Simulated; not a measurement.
# TiSi: crystal structure

TiSi (space group F4̄3m, No. 216), a = 5.721 Å. Cell and atoms were relaxed with PBEsol.

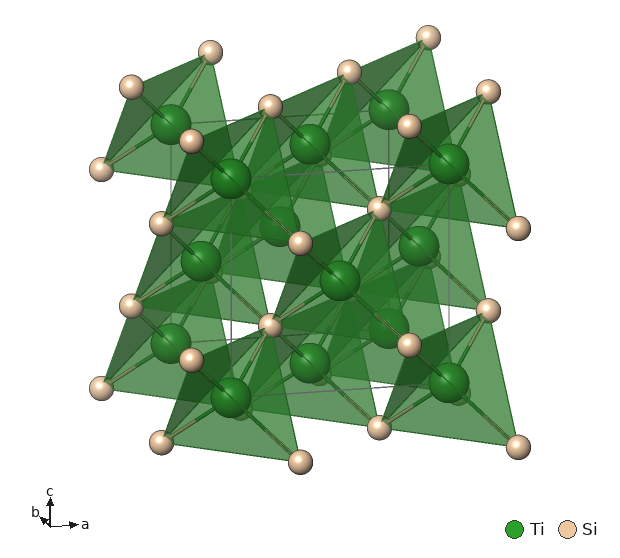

The Ti atoms sit inside the shaded polyhedra. The frame is the conventional cell. Atoms beyond the cell are drawn where they complete the neighbours of those inside.

Around each Ti lie four Si, at the corners of a regular tetrahedron, 2.48 Å away. The TiSi₄ tetrahedra share corners with one another. Each Si is bound to four Ti. The bonds link all atoms into one three-dimensional net.

With 4 formula units in a cell of 187.3 Å³ the density is 2.69 g/cm³. This arrangement was built for the calculation; it isn't taken from a measured crystal.

Run time: 7.6 s on 2 threads of Arm Neoverse V2, shared host (cell relaxation, PBEsol, TiSi, 2 atoms, k-mesh 12×12×12, cutoff 420 eV).
